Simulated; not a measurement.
## NaGeF3 (model cell, started as cubic perovskite with Ge in the octahedra), mode at Γ of 237.6i cm⁻¹, pattern of space group no. 99: energy from the parent against largest atomic shift, fitted and tested on a withheld row

System: NaGeF3 (model cell, started as cubic perovskite with Ge in the octahedra), mode at Γ of 237.6i cm⁻¹, pattern of space group no. 99, 1 Na, 1 Ge and 3 F in the cell. Cell as run: a = 4.341, b = 4.341, c = 4.341 Å, angles 90.0, 90.0, 90.0°, 5 atoms. From the study “What NaGeF3 (model cell, started as cubic perovskite with Ge in the octahedra) distorts into”.

Method: DFT PBEsol, scalar-relativistic, plane waves, PAW; PAW set soft_1. Settings shared by all rows: cutoff 420 eV. Each path keeps the symmetry of its pattern, so a lower phase may lie along a pattern not tried. The q mesh stands for a supercell only 8.7 Å across, so branches between the solved wavevectors are rough. The starting cell was built on a prototype and not taken from a measurement, so the phase need not exist.

Computed values, one withheld:

```tsv
largest atomic shift (Å)	energy from the parent (meV/atom)
0	0.00
0.04	-0.77
0.08	?
0.14	-8.16
0.22	-15.26
0.32	-13.24
0.45	45.61
```

**Question.** What energy from the parent should the row at largest atomic shift = 0.08 Å hold? Fit a suitable law to the other rows.

**Law.** Measured from the parent, where it is zero, the energy is expanded in even powers of the amplitude, as for a mode whose two signs are alike. In symbols, E = c2 u² + c4 u⁴ + c6 u⁶, with energy from the parent in meV/atom.

**Fit.** Least squares on 5 rows gives c2 = -480.604, c4 = 3376.13 and c6 = 540.607.

```tsv
largest atomic shift (Å)	computed	fit	computed − fit
0.04	-0.77	-0.760	-0.010
0.14	-8.16	-8.119	-0.041
0.22	-15.26	-15.291	0.031
0.32	-13.24	-13.232	-0.008
0.45	45.61	45.609	0.001
```

The quadratic term is negative, so the parent is unstable along this mode; the fit's minimum lies at u = 0.265 Å, 16.9 meV/atom down.

**Prediction.** At largest atomic shift = 0.08 Å the law predicts -2.937 meV/atom. The computed value is -2.97 meV/atom, 0.033 below the prediction. The row lies between fitted rows, so this is an interpolation. The miss is 1.4 times the rms residual of the fit, 0.024.

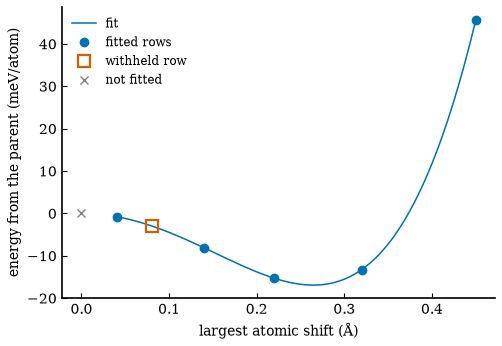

The rows, the fitted law and the withheld row.

Measured cost of this study's runs, whether or not they are used above (PBEsol, NaGeF3, 5 atoms, cutoff 420 eV), all on 8 threads of Arm Neoverse V1, shared host:

| run | k-mesh | q-mesh | runs | wall time |
| --- | --- | --- | --- | --- |
| SCF | 4×4×4 | – | 1 | 1.1 s |
| cell relaxation | 6×6×6 | – | 2 | 3.4 to 3.5 s each |
| cell relaxation | 8×8×8 | – | 1 | 2.5 s |
| DFPT phonons | 8×8×8 | – | 1 | 46 s |
| cell relaxation | 12×12×12 | – | 1 | 4.1 s |
| DFPT phonons | 12×12×12 | – | 1 | 1.9 min |
| DFPT phonons | 12×12×12 | 2×2×2 | 1 | 3.2 min |
| SCF | 12×12×12 | – | 7 | 1.8 to 7.3 s each |

[Logs are printed without paths, hosts, clocks, repeated set-up lines and the standing remarks that a program may print on its own settings, such as how far it seeks lower states.]

[Hosts, paths, dates, database ids (printed as entryN), source tags and the programs' standing remarks are cut or masked in the printed files.]
